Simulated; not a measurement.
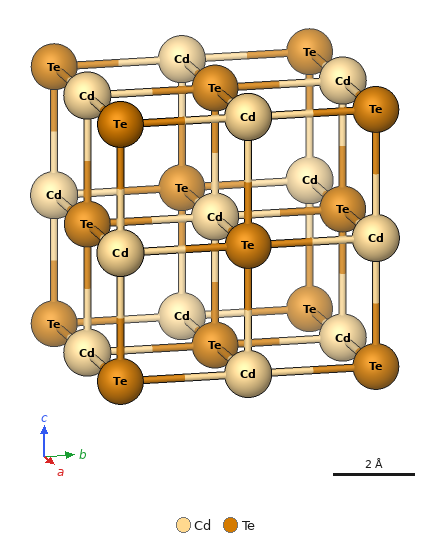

**Figure 1.** The structure as given in the input (ball-and-stick view of the cell 4 times as large as that of the calculation, set on its symmetry axes, seen slightly off an axis). Near neighbours in the crystal (not all of them lie inside the picture): Cd has 6 Te at 3.26 Å; Te has 6 Cd at 3.26 Å.

**Single-point calculation, with input and output: CdTe**

- system: CdTe (Fm-3m, 2 atoms in the cell)
- method: DFT PBE, spin-orbit coupling, plane waves, PAW

It belongs to a series of runs on one base structure; here: volume × 1.05, atoms carried along.

**Input file**
```yaml
crystal:
  lattice:
    - [0.0, 3.2575490001, 3.2575490001]
    - [3.2575490001, 0.0, 3.2575490001]
    - [3.2575490001, 3.2575490001, 0.0]
  atoms:
    - { symbol: Cd, position: [0.5, 0.5, 0.5] }
    - { symbol: Te, position: [0.0, 0.0, 0.0] }
basis:
  ecutwfc: 420
  ecutrho_ratio: 4
kpoints:
  mp_grid: { grid: [6, 6, 6] }
hamiltonian:
  xc: pbe
scf:
  occupations: { method: gaussian, width: 0.05 }
output:
  forces: true
  stress: true
  eigenvalues: true
  populations: true
  topological_invariants: true
magnetization:
  noncollinear: true
  spin_orbit: true
```

Run on 4 threads of Intel Xeon (Granite Rapids), 12 GiB of memory available, shared host.

Command:
```bash
dft run input.yaml --threads 4 --pin off --max-ram 9216MiB --backend cpu --events-out ev --progress --plain --runs-dir out
```

**What the program printed**
```
band count auto-derived: 54 (N_el = 36.0; filled up to band 36; 44 without output.topological_invariants, output.pair_interaction, output.eigenstates.de_dk, output.active_space.bands or, under a hybrid functional, output.transmission)
Engine: dft, x86_64-unknown-linux-gnu
Pseudopotentials: kind: paw_fr
Pseudopotential: Cd, paw_fr, valence charge 20, recommended cutoff 420 eV (normal), Cd.paw#standard-fr
Pseudopotential: Te, paw_fr, valence charge 16, recommended cutoff 420 eV (normal), Te.paw#standard-fr
Functional definition: PBE
  parameter kappa = 0.804
  parameter beta = 0.06672455060314922
  exchange = pbe_x(kappa = kappa, mu = beta*pi^2/3)
  correlation = pbe_c(beta = beta)
non-collinear run that drives no moment, with spin-orbit: no starting moment large enough to seed its density (crystal.atoms[].spin), no starting occupations that ask for one, no magnetisation constraint and no magnetic field, so the semilocal B_xc is pinned to zero
Crystal: 2 atoms, lattice volume = 69.136 Å³
Basis set: ecut = 420 eV, 1363 PW (Γ), exchange–correlation on 64×64×64 points (8 copies of the dense FFT grid, shifted against one another)
Bands: 54, of which v1, the nominal top of the filled ones, is band 36 counted from 1 (35 counted from 0)
Symmetry: 48 space group operations + 48 with time reversal
Magnetic group: BNS 225.117 (UNI 1619), of the structure as read, at distance tolerance 4.1e-5 Å
k-points: 16 of 216
Projection manifold: j_resolved (fully-relativistic pseudo-atomic orbitals)
Non-local potential: Cd, projectors of the file, l = 0: 3, l = 1: 4, l = 2: 4, l = 3: 2
Non-local potential: Te, projectors of the file, l = 0: 2, l = 1: 4, l = 2: 4, l = 3: 4
PAW form: soft (Blöchl's): semilocal exchange-correlation on the pseudo side does not see the compensation charge
PAW one-centre angular grid: Cd, 590 points (default); XC on 64 Gauss nodes
PAW one-centre angular grid: Te, 590 points (default); XC on 64 Gauss nodes
Initial density: superposition of atomic densities (chi_scale 0.1, normalization cell, long waves kept (reshape's long-wave potential 0.00 eV rms))
Initial wavefunctions: pseudopotential atomic-orbital guess
Functional: x = pbe(κ = 0.804, μ = 0.2195149727645171), c = pbe(β = 0.06672455060314922)
SCF iter   1: F=—  HF=-15240.214756 eV  |F-HF|=—  |Δ(HF+E_count)|=         —  Δρ=2.33e-2  dr2=2.53e-1  dr2_m=0.00e0 (ungated)  ethr=3.10e-3  |M|=0.00e0 ∫|m|=0.00e0 μB  |m|>n=0.0e0 m-floor=0.0e0 τ_xc=0.0e0  β_m=0.30  ⟨swp⟩=7.6  Hψ=2145  notcnv=0  defer=102
preconditioner: auto → Kerker (q_TF=auto, 2.447 Å⁻¹)  [metal: Δε(μ)=0.022 eV  Ē_g=14.119 eV  σ=0.050 eV  W_gap=0.24  n_scr=14 (ndim 8)  ℏωp=18.9 eV  f_vac=0.051  D(μ)=2.03/eV (n_scr^D=14)]
spin=Noncollinear: Kerker preconditioning applied to the charge; magnetization (m_x, m_y, m_z) channels mix plain (no charge-response kernel on spin).
SCF iter   2: F=—  HF=-15240.167215 eV  |F-HF|=—  |Δ(HF+E_count)|=   4.75e-2  Δρ=1.53e-2  dr2=1.15e-1  dr2_m=0.00e0 (ungated)  ethr=7.03e-4  |M|=0.00e0 ∫|m|=0.00e0 μB  |m|>n=0.0e0 m-floor=0.0e0 τ_xc=0.0e0  β_m=0.56  ⟨swp⟩=2.0  Hψ=560  notcnv=0  defer=160
SCF iter   3: F=—  HF=-15240.145693 eV  |F-HF|=—  |Δ(HF+E_count)|=   2.15e-2  Δρ=4.17e-3  dr2=1.46e-2  dr2_m=0.00e0 (ungated)  ethr=3.20e-4  |M|=0.00e0 ∫|m|=0.00e0 μB  |m|>n=0.0e0 m-floor=0.0e0 τ_xc=0.0e0  β_m=0.78  ⟨swp⟩=3.0  Hψ=696  notcnv=0  defer=168
SCF iter   4: F=—  HF=-15240.144584 eV  |F-HF|=—  |Δ(HF+E_count)|=   1.11e-3  Δρ=8.44e-4  dr2=4.89e-4  dr2_m=0.00e0 (ungated)  ethr=4.05e-5  |M|=0.00e0 ∫|m|=0.00e0 μB  |m|>n=0.0e0 m-floor=0.0e0 τ_xc=0.0e0  β_m=0.78  ⟨swp⟩=2.1  Hψ=658  notcnv=0  defer=168
SCF iter   5: F=—  HF=-15240.144576 eV  |F-HF|=—  |Δ(HF+E_count)|=   8.04e-6  Δρ=3.77e-4  dr2=7.92e-5  dr2_m=0.00e0 (ungated)  ethr=1.36e-6  |M|=0.00e0 ∫|m|=0.00e0 μB  |m|>n=0.0e0 m-floor=0.0e0 τ_xc=0.0e0  β_m=0.89  ⟨swp⟩=2.0  Hψ=594  notcnv=0  defer=168
SCF iter   6: F=—  HF=-15240.144613 eV  |F-HF|=—  |Δ(HF+E_count)|=   3.69e-5  Δρ=9.38e-5  dr2=1.07e-5  dr2_m=0.00e0 (ungated)  ethr=2.20e-7  |M|=0.00e0 ∫|m|=0.00e0 μB  |m|>n=0.0e0 m-floor=0.0e0 τ_xc=0.0e0  β_m=0.95  ⟨swp⟩=3.0  Hψ=641  notcnv=0  defer=168
SCF iter   7: F=—  HF=-15240.144617 eV  |F-HF|=—  |Δ(HF+E_count)|=   4.67e-6  Δρ=4.03e-5  dr2=1.97e-6  dr2_m=0.00e0 (ungated)  ethr=2.97e-8  |M|=0.00e0 ∫|m|=0.00e0 μB  |m|>n=0.0e0 m-floor=0.0e0 τ_xc=0.0e0  β_m=0.97  ⟨swp⟩=2.1  Hψ=479  notcnv=0  defer=168
SCF iter   8: F=-15240.144620 eV  HF=-15240.144620 eV  |F-HF|=2.42e-7  |Δ(HF+E_count)|=   2.35e-6  Δρ=9.75e-6  dr2=8.81e-8  dr2_m=0.00e0 (ungated)  ethr=2.78e-10  |M|=0.00e0 ∫|m|=0.00e0 μB  |m|>n=0.0e0 m-floor=0.0e0 τ_xc=0.0e0  ⟨swp⟩=10.0  Hψ=2332  notcnv=0
Converged-ψ floor refinement (derivative, response, wavefunction or occupation consumer): ⟨swp⟩=7.1  Hψ=3498  notcnv=0
SCF 1 converged in 8 iterations: F = -15240.144620 eV  dr2 = 8.81e-8
  greatest PAW one-centre occupation: 1.000 electrons in one spin orbital (limit 2), on the Cd atom at site 0 (counted from 0), in its partial waves of l = 0
NSCF: frozen V_eff on 28 k-points
SCF converged after 8 iterations
Magnetization: |M| = 0.0000 μB,  M = (+0.0000, +0.0000, +0.0000) μB
Absolute magnetization: 0.0000 μB (∫|m|)
  site 0: m = (+0.0000, +0.0000, +0.0000) μB, |m| = 0.0000 μB  (R = 1.34 Å)
  site 1: m = (+0.0000, +0.0000, +0.0000) μB, |m| = 0.0000 μB  (R = 1.34 Å)
Free energy (F): -15240.144620 eV
Harris-Foulkes:  -15240.144620 eV  (|F-HF|=2.42e-7)
Internal energy: -15240.142346 eV  (E = F + TS)
E sigma→0 (E₀):  -15240.143483 eV
Entropy (-TS):   -0.002274 eV (-1.137 meV/atom)
Fermi energy:    7.367829 eV
--- Per-component energies (eV) ---
  E_band       = -793.213235
  E_kinetic    = 682.247953
  E_local      = -5046.476563  (includes V_loc(G=0)·N_el)
  E_nonlocal   = -277.895562
  E_hartree    = 2546.404617
  E_xc         = -298.831273
  E_vxc        = -322.666899  (∫ρ·V_xc dr)
  E_paw        = -8751.093796  (= ΣΔE_a)
  E_vpaw       = -921.241900  (= ΣTr[D̂ρ^β])
  E_aug_tail   = -0.000154  (compensation charges beyond the density's cutoff)
  E_ewald      = -4094.497567
  E_smearing   = -0.002274  (= −TS)
  E_closure    = 0.000000  (closes the sum)
  Σ components = -15240.144620   (vs F -15240.144620, Δ=0.00e0)
--- Forces (eV/Å), atoms counted from 1 ---
  atom   1  Cd     0.00000000    -0.00000000     0.00000000
  atom   2  Te     0.00000000    -0.00000000     0.00000000
  max |Σ_I F_I| component: 2.15e-28 eV/Å
--- Stress (GPa, compression-positive) ---
       -5.170246       0.000000      -0.000000
        0.000000      -5.170246       0.000000
       -0.000000       0.000000      -5.170246
  P = ⅓ Tr σ = -5.1702 GPa (-51.702 kbar)
--- Band table (eV; the first three rows and the last of 16) ---
  k-point 0: bands = ["-94.8753", "-94.8753", "-59.9877", "-59.9877", "-54.1673", "-54.1673", "-54.1673", "-54.1673", "-29.4934", "-29.4934", "-29.4934", "-29.4934", "-28.0280", "-28.0280", "-28.0280", "-28.0280", "-28.0274", "-28.0274", "-3.3333", "-3.3333", "-1.1930", "-1.1930", "-1.1930", "-1.1930", "-0.5051", "-0.5051", "-0.5051", "-0.5051", "-0.4900", "-0.4900", "6.3353", "6.3353", "6.8042", "6.8042", "7.2115", "7.2115", "7.2115", "7.2115", "13.9092", "13.9092", "14.2817", "14.2817", "14.2817", "14.2817", "14.3476", "14.3476", "14.5060", "14.5060", "14.5060", "14.5060", "15.7972", "15.7972", "16.6010", "16.6010"]
  k-point 1: bands = ["-94.8753", "-94.8753", "-59.9877", "-59.9877", "-54.1673", "-54.1673", "-54.1673", "-54.1673", "-29.4934", "-29.4934", "-29.4934", "-29.4934", "-28.0280", "-28.0280", "-28.0279", "-28.0279", "-28.0273", "-28.0273", "-3.1914", "-3.1914", "-1.1992", "-1.1992", "-1.1927", "-1.1927", "-0.5221", "-0.5221", "-0.5042", "-0.5042", "-0.4853", "-0.4853", "5.0160", "5.0160", "6.6712", "6.6712", "7.2524", "7.2524", "8.6223", "8.6223", "12.6018", "12.6018", "13.0041", "13.0041", "13.1770", "13.1770", "14.5248", "14.5248", "14.9020", "14.9020", "14.9139", "14.9139", "17.5722", "17.5722", "18.1953", "18.1953"]
  k-point 2: bands = ["-94.8753", "-94.8753", "-59.9877", "-59.9877", "-54.1673", "-54.1673", "-54.1673", "-54.1673", "-29.4934", "-29.4934", "-29.4932", "-29.4932", "-28.0280", "-28.0280", "-28.0277", "-28.0277", "-28.0271", "-28.0271", "-2.8656", "-2.8656", "-1.2131", "-1.2131", "-1.1943", "-1.1943", "-0.5568", "-0.5568", "-0.5009", "-0.5009", "-0.4766", "-0.4766", "3.6109", "3.6109", "6.7886", "6.7886", "7.3599", "7.3599", "9.6826", "9.6826", "11.3759", "11.3759", "11.7321", "11.7321", "11.9040", "11.9040", "15.2340", "15.2340", "16.2459", "16.2459", "16.2616", "16.2616", "20.2304", "20.2304", "20.8679", "20.8679"]
  k-point 15: bands = ["-94.8753", "-94.8753", "-59.9878", "-59.9878", "-54.1673", "-54.1673", "-54.1673", "-54.1673", "-29.4932", "-29.4932", "-29.4932", "-29.4932", "-28.0278", "-28.0278", "-28.0278", "-28.0278", "-28.0269", "-28.0269", "-2.7653", "-2.7653", "-1.1927", "-1.1927", "-1.0201", "-1.0201", "-0.5164", "-0.5164", "-0.4533", "-0.4533", "-0.2295", "-0.2295", "4.3923", "4.3923", "4.6978", "4.6978", "5.3104", "5.3104", "8.2261", "8.2261", "12.5991", "12.5991", "12.7817", "12.7817", "14.5738", "14.5738", "15.8002", "15.8002", "17.4324", "17.4324", "19.5339", "19.5339", "19.8032", "19.8032", "20.5027", "20.5027"]
--- Löwdin populations: 2 sites ---
  site symbol       q [e]
     0     Cd     18.9864
     1     Te     16.8332
  spilling = 0.005011 (of n_electrons = 36.000000)
--- Topological invariants of the lowest 36 bands, as many as the electrons (of this functional, at the state reached) ---
  no Z2 indices: the filled and the empty bands touch
  bands 36 and 37 are not found separated in these cells of the mesh, within one of each symmetry-equivalent set of those that the search began with, neighbours on one line: 2
    smallest gap kept 0 eV, known to 1.3e-3 eV, at k = (0.0000, 0.0000, 1.0000) in reciprocal vectors, cells: 2
  smallest direct gap kept (no minimum is searched for): 0 eV, known to 1.3e-3 eV, at k = (0.0000, 0.0000, 0.0000) in reciprocal vectors
  plane       ν
  k1 = 0      –   in a cell that reaches it, or an image of one, bands 36 and 37 touch: smallest gap kept 0 eV, known to 1.3e-3 eV, at k = (0.0000, 0.0000, 0.0000) in reciprocal vectors
  k1 = 1/2    0
  k2 = 0      –   in a cell that reaches it, or an image of one, bands 36 and 37 touch: smallest gap kept 0 eV, known to 1.3e-3 eV, at k = (0.0000, 0.0000, 0.0000) in reciprocal vectors
  k2 = 1/2    0
  k3 = 0      –   in a cell that reaches it, or an image of one, bands 36 and 37 touch: smallest gap kept 0 eV, known to 1.3e-3 eV, at k = (0.0000, 0.0000, 0.0000) in reciprocal vectors
  k3 = 1/2    0
```

**File populations.tsv**
```
# site	symbol	l	j	q
# orbitals = lowdin
# n_electrons = 36.000000
# spilling = 0.005011
0	Cd	0_4S	0.5	1.998569
0	Cd	0_5S	0.5	0.998165
0	Cd	1_4P	0.5	1.999870
0	Cd	1_4P	1.5	3.999681
0	Cd	2_4D	1.5	3.995935
0	Cd	2_4D	2.5	5.994154
1	Te	0_5S	0.5	1.961990
1	Te	1_5P	0.5	1.741468
1	Te	1_5P	1.5	3.130004
1	Te	2_4D	1.5	3.999915
1	Te	2_4D	2.5	5.999844
```

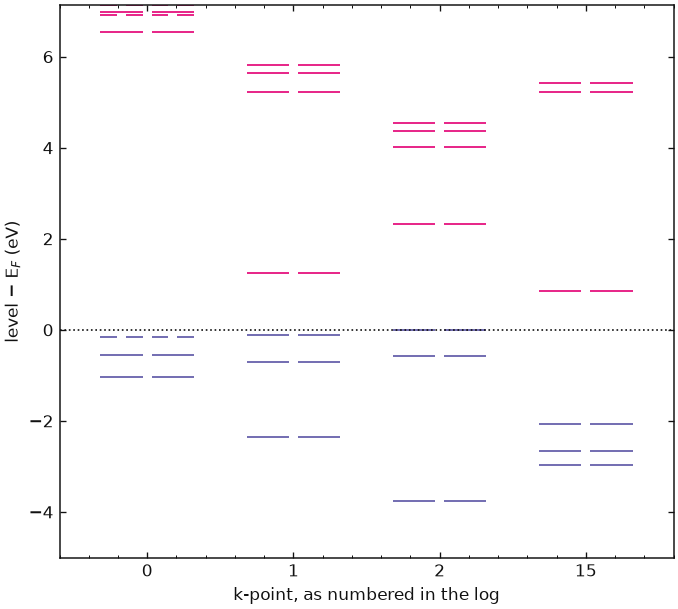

**Figure 2.** Kohn–Sham levels near the Fermi level (dotted) at the few k-points that the log prints; levels within 0.02 eV of each other stand side by side. The system is metallic on the full mesh.

**Key numbers**

```csv
quantity,value
outcome,converged
space group (tolerance 0.01 Å),Fm-3m (225)
electrons treated,36
free energy,−15240.1446 eV
Fermi energy,7.368 eV
gap on the k-point mesh,none (metallic)
net moment of the cell,0.00 μB
integrated absolute moment,0.00 μB
pressure,−5.17 GPa
largest force (length of the vector),under 0.001 eV/Å
wall time,30 s (CPU time 1.8 min)
peak memory,1 GiB
```

The cell is under a tension of 5.2 GPa at this level, so it is not at its equilibrium volume.
